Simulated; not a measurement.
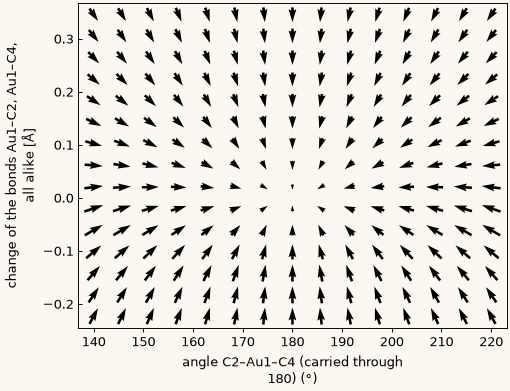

Au(CO)(CN) (C₂AuNO). The first coordinate is: angle C2–Au1–C4 (carried through 180); the second: change of the bonds Au1–C2, Au1–C4, all alike. Nothing is relaxed (all other coordinates rigid). The grid has 15 × 15 points; 120 points were computed and 105 follow by symmetry. Points are written as (first, second). Method: RHF/def2-TZVP.

The picture shows arrows along the force (downhill), their lengths compressed.

> The arrows alone are given. Where is the energy lowest?

The arrows converge at about (180°, 0.000 Å) (read from the interpolated surface).

The energy map of the same scan:

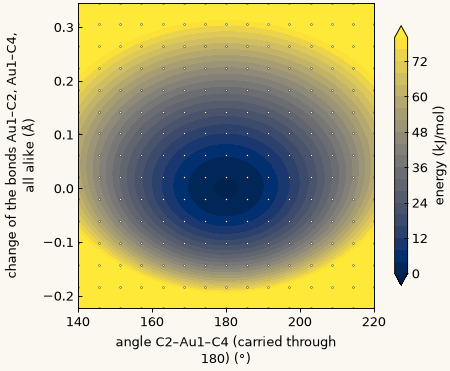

Energies are in kJ/mol, from the lowest grid point; between grid points the surface is interpolated.

Time and hardware: the run behind this (5 atoms in its input) needed 16 min (wall time) on one thread of Arm Neoverse N1. The host was shared, so the time is rough. The program was a development build.
